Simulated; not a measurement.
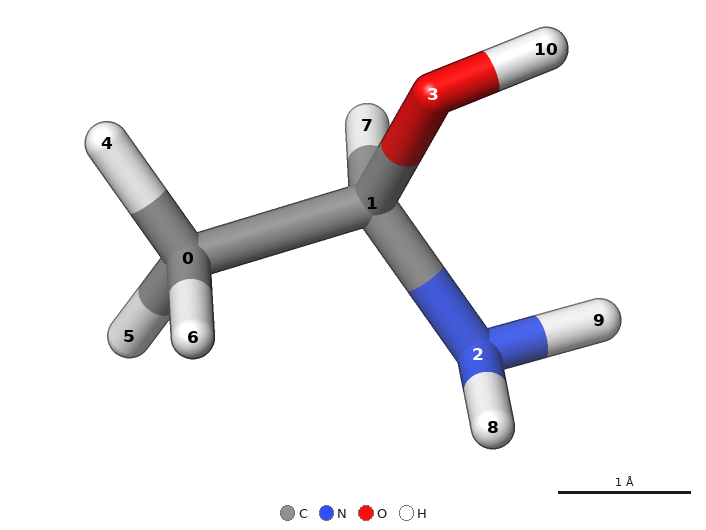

Starting geometry of the run. Atoms are numbered from 0, in the order of the input.

Input file:

```yaml
crystal:
  periodic: [false, false, false]
  atoms:
    - {symbol: C, position_ang: [-0.562840, 0.883569, -0.737132]}
    - {symbol: C, position_ang: [-0.221597, -0.264084, 0.182587]}
    - {symbol: N, position_ang: [0.813001, 0.120280, 1.100218]}
    - {symbol: O, position_ang: [0.112469, -1.360562, -0.664938]}
    - {symbol: H, position_ang: [-1.354887, 0.593711, -1.427718]}
    - {symbol: H, position_ang: [-0.883165, 1.748852, -0.157332]}
    - {symbol: H, position_ang: [0.316610, 1.159606, -1.325391]}
    - {symbol: H, position_ang: [-1.100084, -0.530361, 0.785905]}
    - {symbol: H, position_ang: [1.669591, 0.329479, 0.600749]}
    - {symbol: H, position_ang: [1.009341, -0.605309, 1.777510]}
    - {symbol: H, position_ang: [0.266858, -2.132181, -0.113960]}
basis:
  gaussian: {orbitals: "6-31G*"}
hamiltonian: {xc: {name: revPBE}, dispersion: d4}
md: {timestep: 2 fs, n_steps: 20, ensemble: nvt_nose_hoover, temperature: 700, initial_velocities: maxwell_boltzmann, seed: 801}
```

It was started with:

```sh
dft run in.yaml --threads 2 --pin off --events-out ev --progress --plain --max-ram 4352MiB
```

Result (its end):

```
mean field -5722.68698869 eV, -210.3048678578 hartree, gradient 3.4e-5 eV, S^2 0.000000; 1 other end points of the search recorded, 0 dependent functions left out
the calculation of the forces begins
reference -5722.68701378 eV, -210.3048687797 hartree; 17, 17 occupied and 57, 57 virtual orbitals, 965 factors
md step    20: t =    40.00 fs  T =   503.3 K  F+E_penalty+E_count = -5723.28068321 eV  E_kin = 0.585455 eV  conserved = -5722.72684773 eV  (29 SCF iters, 7 dispersion substeps)
Total energy: -5723.28070829 eV, -210.3266866507 hartree
Atom 0 at    -0.538563     0.890873    -0.726661 Å, force    -1.838162     0.199816     1.243385 eV/Å
Atom 1 at    -0.217699    -0.279109     0.169204 Å, force     0.030206     0.523684     0.406842 eV/Å
Atom 2 at     0.825094     0.127065     1.104359 Å, force    -0.652018    -0.189519     0.540822 eV/Å
Atom 3 at     0.067976    -1.383352    -0.666653 Å, force     1.092837    -1.309397    -0.300711 eV/Å
Atom 4 at    -1.156483     0.637493    -1.554905 Å, force    -1.197246    -0.700059    -0.752643 eV/Å
Atom 5 at    -1.010233     1.723209    -0.186222 Å, force    -0.187368    -0.112088     0.274695 eV/Å
Atom 6 at     0.268608     1.314605    -1.203813 Å, force     2.897553     0.914370    -0.990283 eV/Å
Atom 7 at    -1.115614    -0.607407     0.722232 Å, force    -0.095542     0.516637     0.619820 eV/Å
Atom 8 at     1.636740     0.570393     0.669649 Å, force     0.042282    -0.313157    -0.215848 eV/Å
Atom 9 at     1.105763    -0.643462     1.725315 Å, force     0.139947     0.221361    -0.159796 eV/Å
Atom 10 at     0.397906    -2.071590    -0.028110 Å, force    -0.232489     0.248352    -0.666283 eV/Å
Dipole moment:     0.206538    -0.121744     0.196932 e Å
```

Self-consistency was reached.

Time and hardware: the calculation behind this (11 atoms in its input) took 25 s (wall time) on 2 threads of Arm Neoverse V2. The host was shared with other jobs. The program was a development build.
